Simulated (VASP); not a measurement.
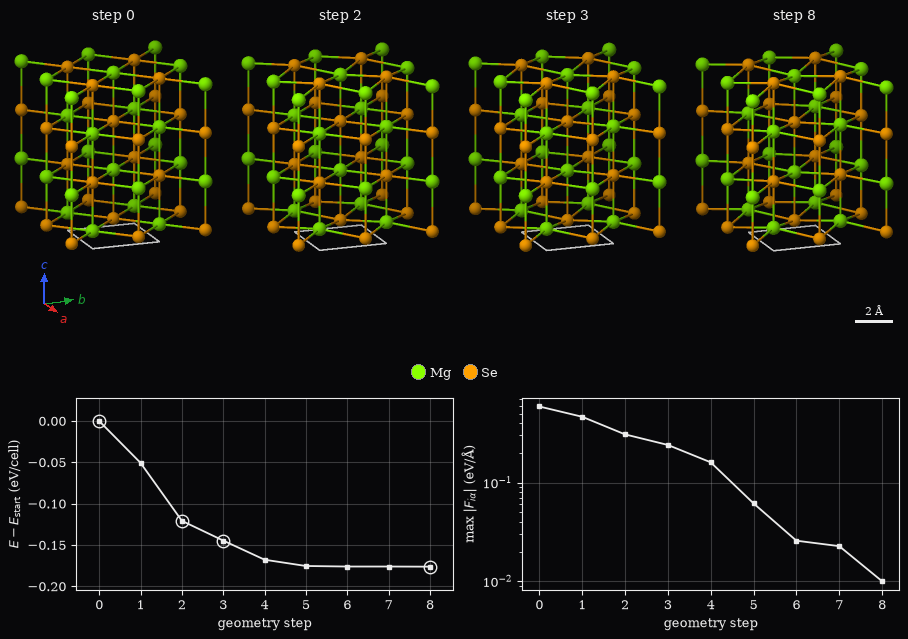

Frames of a relaxation of a slab of composition MgSe, marked on the history of the run. A ball-and-stick model of the cell of the calculation, outlined in the plane, without the vacuum, seen slightly off an axis.

The run lets the atoms move in a fixed cell.

All numbers below come from VASP 6.6.1, Kohn-Sham DFT of a periodic cell, PBE, VASP PAW PBE potentials, recommended.

The input:
```
ALGO     = Fast           # electronic algorithm
DIPOL    = 0.5 0.5 0.500
EDIFF    = 1E-7           # SCF threshold, eV
EDIFFG   = -0.01          # ionic threshold
ENCUT    = 700            # plane-wave cutoff, eV
GGA      = PE             # functional
IBRION   = 2              # ionic algorithm
IDIPOL   = 3            
ISIF     = 2              # what is computed and relaxed
ISMEAR   = 0              # smearing method
KPAR     = 2            
LASPH    = T              # aspherical terms in the spheres
LCHARG   = F              # write CHGCAR
LDIPOL   = T            
LREAL    = F              # projectors in reciprocal space
LWAVE    = F              # write WAVECAR
NELM     = 120            # most SCF steps
NSW      = 90             # ionic steps
PREC     = Accurate       # precision mode
SIGMA    = 0.03           # smearing width, eV
```

Run as
```bash
cat potpaw_PBE.64/Mg/POTCAR potpaw_PBE.64/Se/POTCAR > POTCAR
mpirun -np 2 vasp_std > vasp.out
```

What happens along the run?

The largest moves relative to the layer's centre, 0.18 Å, are those of Mg atoms. By element the largest moves are Mg 0.18 Å, Se 0.12 Å. The cell doesn't change. Near-neighbour distances that change, for instance: Mg–Se 2.752 → 2.629 Å, Mg–Se 2.752 → 2.824 Å, Mg–Se 2.752 → 2.768 Å, Mg–Se 2.752 → 2.737 Å. Bond angles that change, for instance: Se–Mg–Se 180.0° → 167.5°, Mg–Se–Mg 180.0° → 167.5°, Mg–Se–Mg 180.0° → 172.0°. Over 8 geometry steps the energy falls by 0.176 eV per cell of the calculation. The largest force component goes from 0.59 to 0.01 eV/Å. From step 0 to 2: Mg atoms move most (0.11 Å), energy −0.121 eV per cell of the calculation. From step 2 to 3: Mg atoms move most (0.02 Å), energy −23.9 meV per cell of the calculation. From step 3 to 8: Mg atoms move most (0.09 Å), energy −31.6 meV per cell of the calculation.

Run time: the PBE relaxation behind this (8 atoms in its input) took 9.2 min of wall time on 2 MPI ranks of Intel Xeon Platinum 8259CL (Skylake/Cascade Lake). The host was shared, so the time is rough.
